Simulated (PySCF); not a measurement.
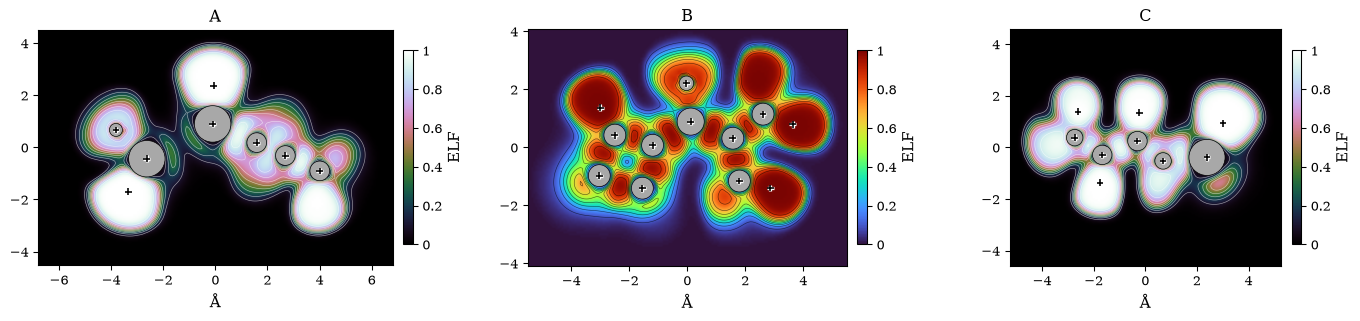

The electron localisation function of 3 systems, each on a plane through atoms (crosses mark nuclei in the plane; grey discs cover the cores).

Method: PySCF 2.14.0, PBE0/pcSseg-1, SCF density, gas phase, non-relativistic.

System 1: C5H7FOSi2, the plane of atoms F7, Si6 and H16. Geometry: GFN2-xTB.

```xyz
16

C    -3.7617    0.2926   -0.1053
C    -2.3804   -0.0734    0.1002
C    -1.2267   -0.3769    0.2818
Si    0.5396   -0.8399    0.4898
C     1.7083    0.6436    0.8817
Si    2.8700    0.3940   -0.6102
F     4.1840   -0.4117   -0.1108
C     1.5486   -0.9200   -1.2004
O     1.3661   -1.5026   -2.2377
H    -3.8216    1.2994   -0.5182
H    -4.3009    0.2645    0.8414
H    -4.2295   -0.4037   -0.8008
H     0.6885   -2.0142    1.3490
H     2.2077    0.5868    1.8461
H     1.1886    1.5993    0.8704
H     3.4118    1.4710   -1.4122
```

System 2: C2H7N2PSi, the plane of atoms C2, N1 and H7. Geometry: GFN2-xTB.

```yaml
atoms:
  - { symbol: N, position_ang: [3.3435, 0.0882, 0.2423] }
  - { symbol: C, position_ang: [2.1932, 0.3746, -0.1836] }
  - { symbol: C, position_ang: [0.9768, -0.4242, -0.0135] }
  - { symbol: N, position_ang: [-0.1017, -0.0811, -0.5679] }
  - { symbol: Si, position_ang: [-1.7272, -0.6031, -0.5790] }
  - { symbol: P, position_ang: [-2.8461, 0.8876, 0.6861] }
  - { symbol: H, position_ang: [3.4008, -0.7922, 0.7573] }
  - { symbol: H, position_ang: [2.0803, 1.2977, -0.7425] }
  - { symbol: H, position_ang: [1.0861, -1.3283, 0.6017] }
  - { symbol: H, position_ang: [-2.1113, -0.4353, -1.9755] }
  - { symbol: H, position_ang: [-2.0641, -1.9273, -0.0421] }
  - { symbol: H, position_ang: [-1.9229, 0.9347, 1.7167] }
  - { symbol: H, position_ang: [-2.3118, 2.0092, 0.0823] }
```

System 3: C7H9BF2, the plane of atoms C6, C9 and C8. Geometry: GFN2-xTB.

```csv
atom,x (Å),y (Å),z (Å)
C,-2.9969,0.5322,-0.7777
C,-1.8110,0.1432,-0.2996
C,-1.6905,-1.1440,0.4670
B,-0.5492,1.0299,-0.5497
F,-0.7171,2.1872,-1.1912
C,0.9030,0.7077,-0.1215
C,2.0577,1.4024,-0.1763
C,2.9227,0.3027,0.3565
C,1.6018,-0.4883,0.5054
F,1.5507,-1.6631,-0.2045
H,-3.1041,1.4508,-1.3298
H,-3.8957,-0.0491,-0.6376
H,-1.3333,-0.9461,1.4767
H,-0.9714,-1.8023,-0.0155
H,-2.6484,-1.6555,0.5303
H,2.2976,2.4072,-0.4732
H,3.4674,0.5051,1.2782
H,3.5990,-0.1353,-0.3761
H,1.3079,-0.7281,1.5310
```

**Which map belongs to which system?**

Panel A is system 1, C5H7FOSi2: the plane holds C, Si, F and H. C–C (1.21 Å): the ELF peaks at about 0.90 between the atoms: a short, multiple covalent bond. Panel B is system 3, C7H9BF2: the plane holds C, B, F and H. B–F (1.33 Å): the ELF peaks at about 0.85 between the atoms; a polar covalent bond. Panel C is system 2, C2H7N2PSi: the plane holds N, C, Si and H. C–N (1.26 Å): the ELF peaks at about 0.90 between the atoms: a short, multiple covalent bond.

Cost: 3 timed runs behind this (PBE0/pcSseg-1 NMR shielding; inputs of 13 to 19 atoms) needed 24 to 55 s of wall time each, on one thread of Arm Neoverse V1 or Arm Neoverse V2. The hosts were shared with other jobs.
